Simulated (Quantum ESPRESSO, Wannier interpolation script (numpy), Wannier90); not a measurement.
# Spin Hall response of 2H PtSSe monolayer, part 3 of 3

How well does 2H PtSSe monolayer turn a charge current into a spin current?

Quantum ESPRESSO and Wannier90; PBE, plane waves, spinors with spin–orbit coupling; Wannier interpolation.

So far. Step 10 (Interpolation on dense meshes): On the meshes from coarse to fine the spin Hall component z:xy at 100 K reads 0.205, 0.178 and 0.188 (hbar/e) e²/h. The last step changes it by about 6 %. Step 10 (Interpolation on dense meshes): The flow of the hybrid Wannier centres of the lowest 22 bands gives Z₂ = 0; the Fermi energy cuts bands, so no quantised response follows.

**11. Spin Hall conductivity by postw90**

Level of this step: PBE plane-wave DFT on spinors with spin-orbit coupling, PseudoDojo norm-conserving fully relativistic potentials; Wannier interpolation, rigid bands, intrinsic parts (Wannier90).

postw90 gives one component by its own formula, as a check of size and sign.

w.win

```
(the same file with)
berry = true
berry_task = shc
shc_method = qiao
berry_kmesh = 50 50 1
shc_alpha = 1
shc_beta = 2
shc_gamma = 3
kubo_adpt_smr = false
kubo_smr_fixed_en_width = 0.05
fermi_energy_min = 0.1049
fermi_energy_max = 2.1049
fermi_energy_step = 0.1
```

On the command line:

```bash
> OMP_NUM_THREADS=1 mpirun -n 4 postw90.x w > shc.out
```

What it wrote:

```text
[excerpt: banners, tables of k-points and intermediate centres left out]
                                    SYSTEM
                                    ------
                              Lattice Vectors (Ang)
                    a_1     3.488190   0.000000   0.000000
                    a_2    -1.744095   3.020861   0.000000
                    a_3     0.000000   0.000000  16.210000
                   Unit Cell Volume:     170.81026  (Ang^3)
                        Reciprocal-Space Vectors (Ang^-1)
                    b_1     1.801274   1.039966  -0.000000
                    b_2     0.000000   2.079932   0.000000
                    b_3     0.000000  -0.000000   0.387612
 *----------------------------------------------------------------------------*
 |   Site       Fractional Coordinate          Cartesian Coordinate (Ang)     |
 +----------------------------------------------------------------------------+
 | pt   1   0.00000   0.00000   0.50703   |    0.00000   0.00000   8.21894    |
 | s    1   0.33333   0.66667   0.58756   |   -0.00000   2.01391   9.52441    |
 | se   1   0.33333   0.66667   0.40541   |   -0.00000   2.01391   6.57165    |
 *----------------------------------------------------------------------------*
 *-------------------------------- POSTW90 -----------------------------------*
 |  Number of Wannier Functions               :                28             |
 |  Number of electrons per state             :                 1             |
 |  Scissor shift applied to conduction bands :             0.000             |
 |  Number of valence bands                   :       not defined             |
 |  Fermi energy     :      21 steps from    0.105 to    2.105 eV             |
 |  Output verbosity (1=low, 5=high)          :                 1             |
[... cut ...]
 | Completeness relation is fully satisfied [Eq. (B1), PRB 56, 12847 (1997)]  |
 +----------------------------------------------------------------------------+
 |                  b_k Vectors (Ang^-1) and Weights (Ang^2)                  |
 |                  ----------------------------------------                  |
 |            No.         b_k(x)      b_k(y)      b_k(z)        w_b           |
 |            ---        --------------------------------     --------        |
 +----------------------------------------------------------------------------+
 |                           b_k Directions (Ang^-1)                          |
 |                           -----------------------                          |
 |            No.           x           y           z                         |
 |            ---        --------------------------------                     |
 +----------------------------------------------------------------------------+
 Reading restart information from file w.chk :
 written on   at 00:57:14 ... done
 Reading overlaps from w.mmn in get_AA_R
 Computed and read Wannier centres different. This can happen for guiding_centres=T
 Reading spin matrices from w.spn in get_SS_R : Created
 Reading spin matrices from w.spn in get_SHC_R : Created
 Reading overlaps from w.mmn in get_SHC_R
 Properties calculated in module  b e r r y
   * Spin Hall Conductivity
     Qiao's SHC (Phys.Rev.B 98.214402)
     Fermi energy scan
 Calculation started
   k-points       wall      diff
 Interpolation grid: 50 50 1
 Using fixed smearing
       fixed smearing width    0.050 eV
 Output data files related to Spin Hall conductivity:
   * w-shc-fermiscan.dat
 All done: postw90 exiting
```

T = 0 K, mesh [50, 50, 1]. The spin Hall conductivity, z:xy by shift of the Fermi energy, zero at the Fermi energy typed for the model:

```
shift of the Fermi energy (eV)  spin Hall conductivity, z:xy ((hbar/e) e²/h)
                        -1.000                                         0.992
                        -0.900                                          1.03
                        -0.800                                          1.14
                        -0.700                                         0.795
                        -0.600                                         0.452
                        -0.500                                         0.393
                        -0.400                                         0.042
                        -0.300                                        -0.074
                        -0.200                                        -0.319
                        -0.100                                        -0.099
                         0.000                                         0.196
                         0.100                                         0.321
                         0.200                                         0.528
                         0.300                                         0.444
                         0.400                                         0.057
                         0.500                                         0.741
                         0.600                                         0.799
                         0.700                                          1.49
                         0.800                                          1.41
                         0.900                                         0.295
                         1.000                                         0.277
```

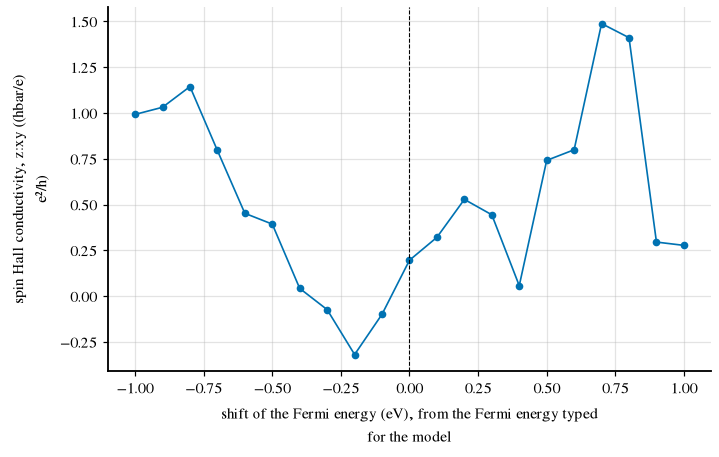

Spin Hall conductivity, z:xy, plotted against shift of the Fermi energy.

The scan is centred on the Fermi energy typed for the model. At zero temperature and on this coarse mesh it is a rough check: at zero shift it gives 0.196 against 0.188 from the script's dense sum.

**12. By hand**

The log gives 45.0 (ħ/e) × S/cm for a cell 16.21 Å high. A sheet's conductance is that value times the height: 45.0 S/cm × 16.21×10⁻⁸ cm = 0.729×10⁻⁵ S. One quantum is e²/h = 3.874×10⁻⁵ S, so the sheet carries 0.188 (ħ/e) × e²/h, whatever the vacuum.

**13. Outcome**

```
spin Hall conductivity z:xy (spin:current,field) at 100 K : 0.188 (hbar/e) e²/h
Wannier functions                                         : 28, miss along the path 15 meV r.m.s. near the Fermi energy
Z₂ index of the sheet                                     : 0
```

In words: The spin Hall conductivity z:xy is 0.188 (hbar/e) e²/h. The largest component of the tensor is another one, x:xx with -0.512 on the last mesh and -0.511 on the one before. The flow of the hybrid Wannier centres of the lowest 22 bands gives Z₂ = 0; the Fermi energy cuts bands, so no quantised response follows. The curvature is concentrated in small spots (up to 217 Å² on the map), which is why the sums need dense meshes. Only the intrinsic part is computed; wherever there are carriers, scattering adds side-jump and skew parts of either sign.

[Logs and program files are shortened in this print: banners, set-up blocks, solver, clock and traceback lines can be left out without a mark of their own.]

[Logs are printed without paths, hosts, clocks, repeated set-up lines and the standing remarks that a program may print on its own settings, such as how far it seeks lower states.]

[Hosts, paths, dates, database ids (printed as entryN), source tags and the programs' standing remarks are cut or masked in the printed files.]

[Where a cell is said to come from a database of computed structures, the database is the Materials Project.]

[Lattice constants of own cells that a recipe calls measured were typed without a cited source.]

[This study's Quantum ESPRESSO runs used version 7.5.]
